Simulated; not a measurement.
System: the neutral nobelium atom, configuration [Rn] 5f14 7s2. It is put inside a hard spherical wall of varying radius. Computed with the in-house radial solver: scalar-relativistic Kohn-Sham, r2SCAN, spin-polarised, spherical densities, finite nucleus. Wanted, and plotted below: the pressure on the wall (left axis) and the energy above the free species (right axis).

The pressure grows from 0.0028 GPa at 12 bohr through 390 GPa at 3.5 bohr to 31000 GPa at 2 bohr, and the energy above the free species from 0.00439 eV through 37.8 eV to 606.4 eV. The pressure is −dE/dV with V = 4πR³/3.

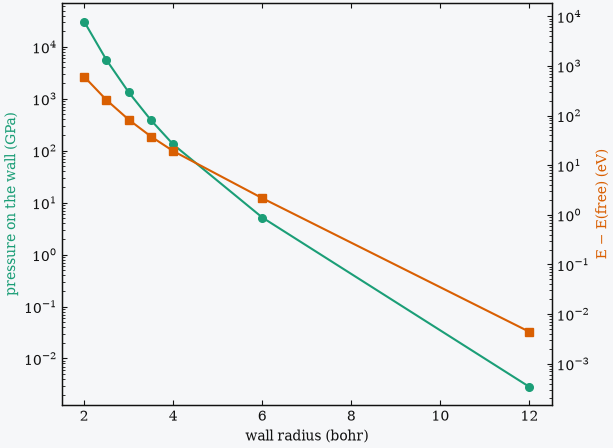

Time and hardware: 8 timed runs behind this took 0.28 to 0.35 s of wall time each (median 0.29 s), on one thread (processor not recorded).
